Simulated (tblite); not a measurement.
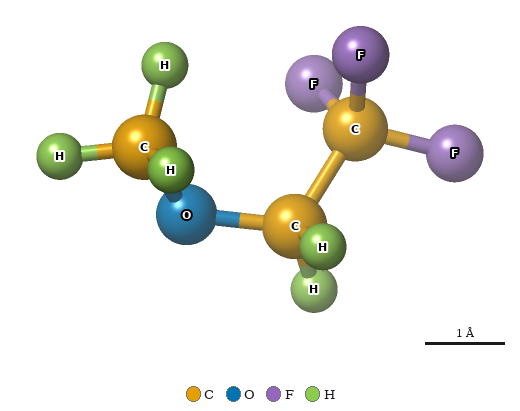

Figure 1. The structure as given in the input (ball-and-stick view, seen at a tilt).

## Frequency calculation, with input and output: C$_{3}$H$_{5}$F$_{3}$O

System: C$_{3}$H$_{5}$F$_{3}$O (2,2,2-trifluoroethyl methyl ether), SMILES COCC(F)(F)F.
Method: GFN2-xTB harmonic vibrations, gas phase (tblite 0.8.0).

Input file
```
{"job": {"kind": "ir", "xc": "GFN2-xTB", "basis": "xTB"}, "charge": 0, "multiplicity": 1}
C      1.657471    -0.250535    -0.115878
O      0.634689     0.118724    -1.022045
C     -0.488246     0.695378    -0.439804
C     -1.348757    -0.295236     0.359797
F     -2.577176     0.205697     0.566113
F     -0.845196    -0.562462     1.576147
F     -1.499674    -1.466039    -0.260991
H      2.509521    -0.527925    -0.731918
H      1.368262    -1.103837     0.503696
H      1.927817     0.590766     0.531155
H     -0.229616     1.521714     0.240728
H     -1.106699     1.072385    -1.259054
```

The first line tells a small driver script what to run in tblite; the rest is the geometry in Å.

Launch command:
```bash
OMP_NUM_THREADS=1 python <driver script> task.json out
```

What the program printed
```
mode    cm-1     km/mol
  1      40.8      1.15
  2     101.3      5.12
  3     182.4      2.81
  4     243.4      6.92
  5     291.0      0.77
  6     362.8      5.36
  7     435.7      4.00
  8     472.2      8.64
  9     493.2     22.25
 10     614.2     46.15
 11     796.0     16.54
 12     920.7     25.90
 13     971.7     96.63
 14    1070.0    259.35
 15    1085.9    163.82
 16    1123.4     58.25
 17    1134.2     16.88
 18    1169.5     82.55
 19    1178.7    143.90
 20    1251.6     48.23
 21    1310.9      1.93
 22    1406.6      0.35
 23    1417.2      4.98
 24    1465.1      7.46
 25    1480.5      8.76
 26    2877.2     31.31
 27    2934.4     37.81
 28    2959.5     26.29
 29    2985.6      4.60
 30    3042.4      8.34
ZPE 214.240  H(298)-E 236.521  G(298)-E 130.792 kJ/mol  S 354.62 J/(mol K)
```

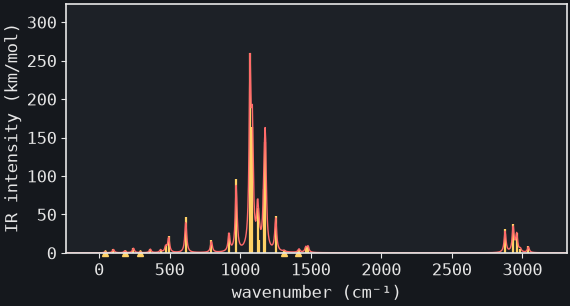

Figure 2. Harmonic infrared spectrum, unscaled: sticks (degenerate modes added up, dark ones marked on the axis) with a Lorentzian envelope of 16 cm⁻¹ full width, scaled to the tallest stick. 30 modes from 41 to 3042 cm⁻¹, none imaginary. The strongest line is at 1070 cm⁻¹ (259 km/mol).

Key numbers

| quantity | value |
| --- | --- |
| outcome | converged |
| total energy | −741.0488 eV |
| zero-point energy | 51.2050 kcal/mol |
| hardware | 1 CPU thread, shared host |
| peak memory | 0.19 GiB |

Run time: the GFN2-xTB harmonic vibrations run behind this (12 atoms in its input) needed 0.28 s (wall time) on one thread of Arm Neoverse V1. The machine was shared with other jobs, which can slow a run.
